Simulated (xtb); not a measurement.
Calculation of the molecule and its ions, with input and output: SbClF$_{2}$

SbClF$_{2}$, computed with GFN1-xTB (xtb 6.7.1).

The geometry comes from this level: RDKit embedding + UFF.

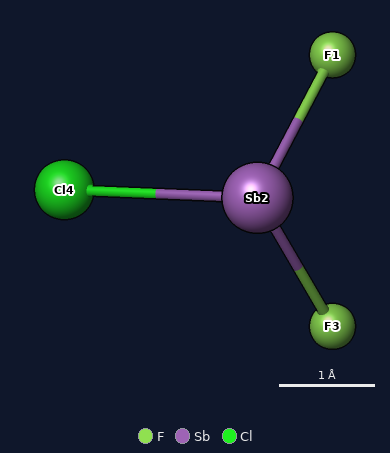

**Figure 1.** The structure as given in the input (ball-and-stick view, seen on its broad side; atoms are numbered from 1 in the order of the input). Sticks mark near contacts.

Key numbers:

| quantity | value |
| --- | --- |
| outcome | converged |
| electrons treated | 26 |
| total energy | −17.151221 hartree |
| dispersion energy | −0.001132 hartree |
| basis functions | 28 |
| hardware | 1 thread of Intel Xeon (Granite Rapids), 16 GiB of memory available, shared host |
| peak memory | 0.079 GiB |

The input:
```python
from pathlib import Path
import subprocess as sp
from rdkit import Chem
from rdkit.Chem import AllChem

smiles = "[F][Sb]([F])[Cl]"
m = Chem.AddHs(Chem.MolFromSmiles(smiles))
params = AllChem.ETKDGv3()
params.randomSeed = 831
AllChem.EmbedMolecule(m, params)
AllChem.UFFOptimizeMolecule(m)
Path("conf.xyz").write_text(Chem.MolToXYZBlock(m))

cmd = ["xtb", "--vomega", "--gfn", "2", "--cma", "-u", "0", "--", "conf.xyz"]
with open("xtb.out", "w") as log:
    sp.run(cmd, stdout=log, stderr=sp.DEVNULL)
print(open("xtb.out").read())
```

File conf.xyz:
```
4

F     -1.078882   -1.301421   -0.266703
Sb    -0.151079    0.038166    0.887650
F     -0.686416    1.534298   -0.321830
Cl     1.916377   -0.271043   -0.299117
```

Launched with:
```bash
python calc.py
```

What the program printed:
```
* xtb version 6.7.1
   ID    Z sym.   atoms
    1    9 F      1, 3
    2   51 Sb     2
    3   17 Cl     4

           -------------------------------------------------
          |                Calculation Setup                |
           -------------------------------------------------

          program call               : xtb --vomega --gfn 2 --cma -u 0 -- conf.xyz
          coordinate file            : conf.xyz
          omp threads                :                     1

           -------------------------------------------------
          |                 G F N 1 - x T B                 |
           -------------------------------------------------

      * Hamiltonian:
        H0-scaling (s, p, d)           1.850000    2.250000    2.000000
        zeta-weighting                 0.000000
      * Dispersion:
        s8                             2.400000
        a1                             0.630000
        a2                             5.000000
        s9                             0.000000
      * Repulsion:
        kExp                           1.500000
        rExp                           1.000000
      * Coulomb:
        alpha                          2.000000
        third order                    atomic
        anisotropic                    false
      * Halogen bond correction:
        rad-scale                      1.300000
        damping                        0.440000

          ...................................................
          :                      SETUP                      :
          :.................................................:
          :  # basis functions                  28          :
          :  # atomic orbitals                  26          :
          :  # shells                           10          :
          :  # electrons                        26          :
          :  # halogen bonds                     0          :
          :  max. iterations                   250          :
          :  Hamiltonian                  GFN1-xTB          :
          :  restarted?                      false          :
          :  GBSA solvation                  false          :
          :  PC potential                    false          :
          :  electronic temp.          300.0000000     K    :
          :  accuracy                    1.0000000          :
          :  -> integral cutoff          0.2500000E+02      :
          :  -> integral neglect         0.1000000E-07      :
          :  -> SCF convergence          0.1000000E-05 Eh   :
          :  -> wf. convergence          0.2000000E-04 e    :
          :  Broyden damping             0.4000000          :
          :  net charge                          0          :
          :  unpaired electrons                  0          :
          ...................................................

 iter      E             dE          RMSdq      gap      omega  full diag
   1    -17.1389284 -0.171389E+02  0.709E+00    5.19       0.0  T
   2    -17.1474057 -0.847722E-02  0.327E+00    5.04       1.0  T
   3    -17.1372794  0.101263E-01  0.295E+00    5.78       1.0  T
   4    -17.1539910 -0.167115E-01  0.298E-01    5.37       1.0  T
   5    -17.1541506 -0.159645E-03  0.777E-03    5.31       6.4  T
   6    -17.1541508 -0.149887E-06  0.434E-03    5.31      11.5  T
   7    -17.1541508 -0.612709E-07  0.143E-04    5.31     349.3  T
   8    -17.1541508 -0.102222E-09  0.312E-05    5.31    1604.7  T

   *** convergence criteria satisfied after 8 iterations ***

         #    Occupation            Energy/Eh            Energy/eV
      -------------------------------------------------------------
         1        2.0000           -0.9652583             -26.2660
       ...           ...                  ...                  ...
         7        2.0000           -0.5519290             -15.0188
         8        2.0000           -0.5363929             -14.5960
         9        2.0000           -0.5336162             -14.5204
        10        2.0000           -0.5284664             -14.3803
        11        2.0000           -0.5090115             -13.8509
        12        2.0000           -0.5017995             -13.6547
        13        2.0000           -0.5009916             -13.6327 (HOMO)
        14                         -0.3057998              -8.3212 (LUMO)
        15                         -0.3005978              -8.1797
        16                         -0.2620769              -7.1315
        17                         -0.1590497              -4.3280
        18                         -0.1295348              -3.5248
       ...                                ...                  ...
        26                          0.0795568               2.1649
      -------------------------------------------------------------
                  HL-Gap            0.1951918 Eh            5.3114 eV
             Fermi-level           -0.4033957 Eh          -10.9770 eV

 SCC (total)                   0 d,  0 h,  0 min,  0.004 sec
 SCC setup                      ...        0 min,  0.000 sec (  1.382%)
 Dispersion                     ...        0 min,  0.000 sec (  0.414%)
 classical contributions        ...        0 min,  0.000 sec (  0.271%)
 integral evaluation            ...        0 min,  0.001 sec ( 33.111%)
 iterations                     ...        0 min,  0.001 sec ( 31.392%)
 molecular gradient             ...        0 min,  0.001 sec ( 30.924%)
 printout                       ...        0 min,  0.000 sec (  2.229%)

         :::::::::::::::::::::::::::::::::::::::::::::::::::::
         ::                     SUMMARY                     ::
         :::::::::::::::::::::::::::::::::::::::::::::::::::::
         :: total energy             -17.151220897778 Eh    ::
         :: gradient norm              0.052969841279 Eh/a0 ::
         :: HOMO-LUMO gap              5.311438736468 eV    ::
         ::.................................................::
         :: SCC energy               -17.154150814661 Eh    ::
         :: -> electrostatic           0.084227509940 Eh    ::
         :: repulsion energy           0.004062168470 Eh    ::
         :: dispersion energy         -0.001132251587 Eh    ::
         :: halogen bond corr.         0.000000000000 Eh    ::
         :: add. restraining           0.000000000000 Eh    ::
         :: total charge               0.000000000000 e     ::
         :::::::::::::::::::::::::::::::::::::::::::::::::::::

           -------------------------------------------------
          |        vertical delta SCC IP calculation        |
           -------------------------------------------------

 iter      E             dE          RMSdq      gap      omega  full diag
   1    -16.5076982 -0.165077E+02  0.428E+00    5.31       0.0  T
   2    -16.4486875  0.590106E-01  0.328E+00    5.66       1.0  T
   3    -16.4876923 -0.390048E-01  0.356E+00    5.08       1.0  T
   4    -16.5141872 -0.264949E-01  0.180E+00    5.37       1.0  T
   5    -16.5286416 -0.144544E-01  0.167E-01    5.66       1.0  T
   6    -16.5284436  0.198005E-03  0.217E-01    5.63       1.0  T
   7    -16.5264296  0.201401E-02  0.628E-01    5.59       1.0  T
   8    -16.5288068 -0.237718E-02  0.113E-02    5.63       4.4  T
   9    -16.5287947  0.121370E-04  0.466E-02    5.63       1.1  T
  10    -16.5288012 -0.650598E-05  0.325E-02    5.63       1.5  T
  11    -16.5288070 -0.578618E-05  0.766E-03    5.63       6.5  T
  12    -16.5288071 -0.143424E-06  0.552E-03    5.63       9.1  T
  13    -16.5288073 -0.165098E-06  0.149E-03    5.63      33.5  T
  14    -16.5288073 -0.126155E-07  0.336E-04    5.63     149.0  T
  15    -16.5288073 -0.676078E-09  0.381E-06    5.63   13114.4  T
  16    -16.5288073 -0.817124E-13  0.181E-07    5.63  100000.0  T
     SCC iter.                  ...        0 min,  0.002 sec
     gradient                   ...        0 min,  0.002 sec
------------------------------------------------------------------------
empirical IP shift (eV):    4.8455
delta SCC IP (eV):   12.1710
------------------------------------------------------------------------
           -------------------------------------------------
          |        vertical delta SCC EA calculation        |
           -------------------------------------------------

 iter      E             dE          RMSdq      gap      omega  full diag
   1    -17.2996377 -0.172996E+02  0.517E+00    0.03       0.0  T
   2    -17.3227186 -0.230809E-01  0.351E+00    0.00       1.0  T
   3    -17.3227237 -0.508923E-05  0.171E+00    0.02       1.0  T
   4    -17.3234911 -0.767373E-03  0.918E-01    0.09       1.0  T
   5    -17.3253233 -0.183218E-02  0.485E-01    0.07       1.0  T
   6    -17.3257360 -0.412708E-03  0.335E-01    0.03       1.0  T
   7    -17.3260426 -0.306611E-03  0.804E-02    0.04       1.0  T
   8    -17.3260736 -0.309721E-04  0.891E-03    0.05       5.6  T
   9    -17.3260738 -0.258326E-06  0.896E-03    0.05       5.6  T
  10    -17.3260739 -0.128520E-06  0.338E-04    0.05     147.7  T
  11    -17.3260739 -0.222634E-09  0.122E-04    0.05     409.1  T
  12    -17.3260739 -0.417160E-10  0.556E-05    0.05     899.8  T
     SCC iter.                  ...        0 min,  0.001 sec
     gradient                   ...        0 min,  0.002 sec
------------------------------------------------------------------------
empirical EA shift (eV):    4.8455
delta SCC EA (eV):   -0.1672
------------------------------------------------------------------------

------------------------------------------------------------------------
Calculation of global electrophilicity index (IP+EA)²/(8·(IP-EA))
Global electrophilicity index (eV):    1.4598
------------------------------------------------------------------------
           -------------------------------------------------
          |                Property Printout                |
           -------------------------------------------------

    * Orbital Energies and Occupations

         #    Occupation            Energy/Eh            Energy/eV
      -------------------------------------------------------------
         1        2.0000           -0.6974621             -18.9789
         2        2.0000           -0.6654378             -18.1075
         3        2.0000           -0.5716011             -15.5541
         4        2.0000           -0.5517529             -15.0140
         5        2.0000           -0.3199941              -8.7075
         6        2.0000           -0.3134185              -8.5286
         7        2.0000           -0.3085234              -8.3953
         8        2.0000           -0.2976703              -8.1000
         9        2.0000           -0.2960602              -8.0562
        10        2.0000           -0.2855326              -7.7697
        11        2.0000           -0.2844394              -7.7400
        12        2.0000           -0.2839705              -7.7272
        13        2.0000           -0.2732064              -7.4343
        14        0.7101           -0.0395974              -1.0775 (HOMO)
        15        0.2899           -0.0378953              -1.0312 (LUMO)
        16                          0.0014907               0.0406
        17                          0.1084615               2.9514
        18                          0.1342429               3.6529
        19                          0.1346055               3.6628
        20                          0.1711371               4.6569
        21                          0.1773734               4.8266
        22                          0.1898241               5.1654
        23                          0.1931182               5.2550
        24                          0.2223998               6.0518
        25                          0.2625313               7.1438
        26                          0.3456857               9.4066
      -------------------------------------------------------------
                  HL-Gap            0.0017021 Eh            0.0463 eV
             Fermi-level           -0.0975741 Eh           -2.6551 eV

  Mulliken/CM5 charges         n(s)   n(p)   n(d)
     1F    -0.43789 -0.46376   1.860  5.578  0.000
     2Sb    0.35819  0.41591   1.978  2.019  0.645
     3F    -0.43789 -0.46376   1.860  5.578  0.000
     4Cl   -0.48241 -0.48838   1.944  5.518  0.020

Wiberg/Mayer (AO) data.
largest (>0.10) Wiberg bond orders for each atom

 ---------------------------------------------------------------------------
     #   Z sym  total        # sym  WBO       # sym  WBO       # sym  WBO
 ---------------------------------------------------------------------------
     1   9 F    0.940 --     2 Sb   0.894
     2  51 Sb   2.647 --     3 F    0.894     1 F    0.894     4 Cl   0.858
     3   9 F    0.940 --     2 Sb   0.894
     4  17 Cl   0.901 --     2 Sb   0.858
 ---------------------------------------------------------------------------

Topologies differ in total number of bonds
Writing topology from bond orders to xtbtopo.mol

 dipole moment from electron density (au)
     X       Y       Z
   0.6056  -1.5794   0.0000  total (Debye):    4.299

           -------------------------------------------------
          | TOTAL ENERGY              -17.323144024059 Eh   |
          | GRADIENT NORM               0.114424758160 Eh/α |
          | HOMO-LUMO GAP               0.046315999612 eV   |
           -------------------------------------------------

------------------------------------------------------------------------
------------------------------------------------------------------------
 total:
 *  cpu-time:     0 d,  0 h,  0 min,  0.018 sec
 * ratio c/w:     1.000 speedup
 SCF:
 *  cpu-time:     0 d,  0 h,  0 min,  0.013 sec
 * ratio c/w:     1.000 speedup
```
